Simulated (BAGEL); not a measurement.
# CHBClFO (SMILES FC1OB1Cl): HF/cc-pVDZ (density fitting with qzvpp-jkfit)

What is the energy change on altering one bond length of CHBClFO at HF/cc-pVDZ (density fitting with qzvpp-jkfit)? 

The calculation is run with BAGEL 1.2.2.

2 further runs of the same task are left out: 2 set aside as unsound or not needed.

### 1 Starting point

The species is CHBClFO (6 atoms), meant as a singlet with charge 0. As SMILES, `FC1OB1Cl`. Geometry: relaxed at PBE0-D4/def2-TZVP.

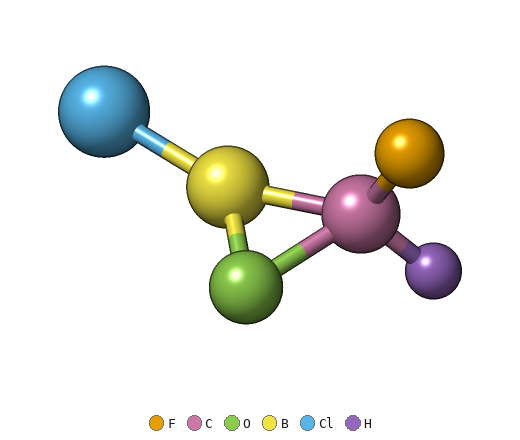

The structure, seen from a chosen angle (fluorine amber, carbon pink, oxygen green, boron yellow, chlorine blue, hydrogen purple).

### 2 A single-point energy at HF/cc-pVDZ (density fitting with qzvpp-jkfit)

calc.json

```json
{ "bagel" : [

{
  "title" : "molecule",
  "basis" : "cc-pvdz.json",
  "df_basis" : "qzvpp-jkfit",
  "angstrom" : true,
  "geometry" : [
    { "atom" : "F", "xyz" : [      -0.276000,      -1.630800,       0.652800 ] },
    { "atom" : "C", "xyz" : [      -0.007100,      -0.311100,       0.617700 ] },
    { "atom" : "O", "xyz" : [       1.091300,       0.017600,      -0.302500 ] },
    { "atom" : "B", "xyz" : [      -0.111800,       0.466800,      -0.666600 ] },
    { "atom" : "Cl", "xyz" : [      -0.812000,       1.324200,      -1.969000 ] },
    { "atom" : "H", "xyz" : [       0.157700,       0.069100,       1.621300 ] }
  ]
},

{
  "title" : "hf"
},

{
  "title" : "print",
  "file" : "orbitals.molden",
  "orbitals" : true
}

]}
```

The basis set cc-pVDZ is read from a file made from the Basis Set Exchange's data (not shown).

Started as:

```sh
$ BAGEL_NUM_THREADS=1 BAGEL calc.json > calc.out
```

The log of the run:

```text
* using 1 threads per process

  ===============================================================
  ===============================================================

  *** Geometry ***

  { "atom" : "F", "xyz" : [     -0.521564,     -3.081765,      1.233613 ] },
  { "atom" : "C", "xyz" : [     -0.013417,     -0.587894,      1.167284 ] },
  { "atom" : "O", "xyz" : [      2.062258,      0.033259,     -0.571642 ] },
  { "atom" : "B", "xyz" : [     -0.211271,      0.882124,     -1.259691 ] },
  { "atom" : "Cl", "xyz" : [     -1.534458,      2.502375,     -3.720871 ] },
  { "atom" : "H", "xyz" : [      0.298010,      0.130580,      3.063813 ] },

  Number of auxiliary basis functions:      450

  Since a DF basis is specified, we compute 2- and 3-index integrals:
    o Being stored without compression. Storage requirement is 0.022 GB

  Number of basis functions:       79
  Number of electrons      :       46

    * METHOD: MOLECULE                             0.17

  *** RHF ***

  === Nuclear Repulsion ===
   190.3894835312

      * DIIS with orbital gradients will be used.

  === RHF iteration (cc-pvdz.json) ===
      0       -696.77256499          0.01577317           0.05
      1       -696.88784239          0.01309145           0.05
      2       -696.97363291          0.00159455           0.05
      3       -696.97552430          0.00058240           0.05
      4       -696.97579255          0.00015156           0.06
      5       -696.97581519          0.00005167           0.05
      6       -696.97581860          0.00002084           0.06
      7       -696.97581930          0.00000534           0.05
      8       -696.97581935          0.00000227           0.05
      9       -696.97581936          0.00000124           0.05
     10       -696.97581936          0.00000039           0.05
     11       -696.97581936          0.00000014           0.05
     12       -696.97581936          0.00000006           0.05
     13       -696.97581936          0.00000002           0.05
     14       -696.97581936          0.00000001           0.05
    * SCF iteration converged.

    * Permanent dipole moment:
           (    0.337653,    -0.570809,    -0.325688) a.u.

    * METHOD: HF                                   0.96

    * METHOD: PRINT                                0.01

  ===============================================================
```

It took 1.3 s on 1 thread of Arm Neoverse V2, shared host; peak memory 0.1 GiB.

### 3 The distorted shape

hf.json

```json
{ "bagel" : [

{
  "title" : "molecule",
  "basis" : "cc-pvdz.json",
  "df_basis" : "qzvpp-jkfit",
  "angstrom" : true,
  "geometry" : [
    { "atom" : "F", "xyz" : [   -0.358404,   -1.820909,    0.150976 ] },
    { "atom" : "C", "xyz" : [   -0.089504,   -0.501209,    0.115876 ] },
    { "atom" : "O", "xyz" : [    1.008896,   -0.172509,   -0.804324 ] },
    { "atom" : "B", "xyz" : [   -0.194204,    0.276691,   -1.168424 ] },
    { "atom" : "Cl", "xyz" : [   -0.894404,    1.134091,   -2.470824 ] },
    { "atom" : "H", "xyz" : [    0.157700,    0.069100,    1.621300 ] }
  ]
},
{
  "title" : "hf"
},
{
  "title" : "print",
  "file" : "orbitals.molden",
  "orbitals" : true
}

]}
```

The basis set cc-pVDZ is read from a file made from the Basis Set Exchange's data (not shown).

Started as:

```sh
$ BAGEL_NUM_THREADS=1 BAGEL hf.json > hf.out
```

The log of the run:

```text
* using 1 threads per process

  ===============================================================
  ===============================================================

  *** Geometry ***

  { "atom" : "F", "xyz" : [     -0.677285,     -3.441019,      0.285303 ] },
  { "atom" : "C", "xyz" : [     -0.169138,     -0.947148,      0.218974 ] },
  { "atom" : "O", "xyz" : [      1.906537,     -0.325995,     -1.519952 ] },
  { "atom" : "B", "xyz" : [     -0.366992,      0.522870,     -2.208001 ] },
  { "atom" : "Cl", "xyz" : [     -1.690179,      2.143121,     -4.669181 ] },
  { "atom" : "H", "xyz" : [      0.298010,      0.130580,      3.063813 ] },

  Number of auxiliary basis functions:      450

  Since a DF basis is specified, we compute 2- and 3-index integrals:
    o Being stored without compression. Storage requirement is 0.022 GB

  Number of basis functions:       79
  Number of electrons      :       46

    * METHOD: MOLECULE                             0.17

  *** RHF ***

  === Nuclear Repulsion ===
   188.2220294470

      * DIIS with orbital gradients will be used.

  === RHF iteration (cc-pvdz.json) ===
      0       -696.65851131          0.01656863           0.06
      1       -696.77881632          0.01415170           0.06
      2       -696.88268428          0.00169309           0.06
      3       -696.88546585          0.00068705           0.06
      4       -696.88589473          0.00019360           0.06
      5       -696.88594729          0.00007438           0.06
      6       -696.88595543          0.00003167           0.06
      7       -696.88595693          0.00000740           0.06
      8       -696.88595701          0.00000307           0.06
      9       -696.88595703          0.00000121           0.06
     10       -696.88595703          0.00000040           0.06
     11       -696.88595703          0.00000018           0.06
     12       -696.88595703          0.00000005           0.06
     13       -696.88595703          0.00000003           0.06
     14       -696.88595703          0.00000001           0.06
    * SCF iteration converged.

    * Permanent dipole moment:
           (    0.343817,    -0.533399,    -0.111243) a.u.

    * METHOD: HF                                   1.02

    * METHOD: PRINT                                0.01

  ===============================================================
```

It took 1.4 s on 1 thread of Arm Neoverse V2, shared host; peak memory 0.1 GiB.

### 4 Outcome

At HF/cc-pVDZ (density fitting with qzvpp-jkfit):

| quantity | value |
| --- | --- |
| first shape: total energy | -696.97582 Eh |
| first shape: dipole moment | 1.88 D |
| first shape: HOMO energy | -11.87 eV |
| first shape: LUMO energy | 3.37 eV |
| first shape: HOMO–LUMO gap | 15.24 eV |
| distorted shape: total energy | -696.88596 Eh |
| distorted shape: dipole moment | 1.64 D |
| distorted shape: HOMO energy | -11.60 eV |
| distorted shape: LUMO energy | 2.64 eV |
| distorted shape: HOMO–LUMO gap | 14.24 eV |
| energy change with the C2–H6 bond stretched from 1.086 to 1.629 Å | 2.445 eV |

**Reading.** With the C2–H6 bond stretched from 1.086 to 1.629 Å the energy rises by 2.45 eV (56 kcal/mol). The first shape isn't relaxed at this level, so the change isn't measured from a minimum.
